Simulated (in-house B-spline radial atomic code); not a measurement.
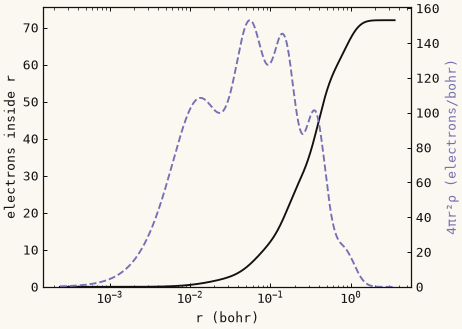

Po¹²⁺ (Z = 84, 72 electrons); electrons: [Xe] 4f14 5d4 (high spin). Computed with an in-house B-spline radial code: non-relativistic PBE, spin-polarised, spherical fractional occupations, point nucleus, basis-set limit.

The plot shows the number of electrons inside radius r (solid) and the radial density 4πr²ρ (dashed).

Question: Describe it and give its main numbers.

Answer: The count levels off at 72 electrons. Half of them lie within 0.311 bohr, 90 % within 0.879 bohr and 99 % within 1.44 bohr. The radial density has minima at 0.023, 0.093 and 0.25 bohr, where the count stands at 1.9, 11.4 and 30.7; these part the shells that the density resolves.

Timing: the run behind this took 0.21 s of wall time on one thread (processor not recorded).
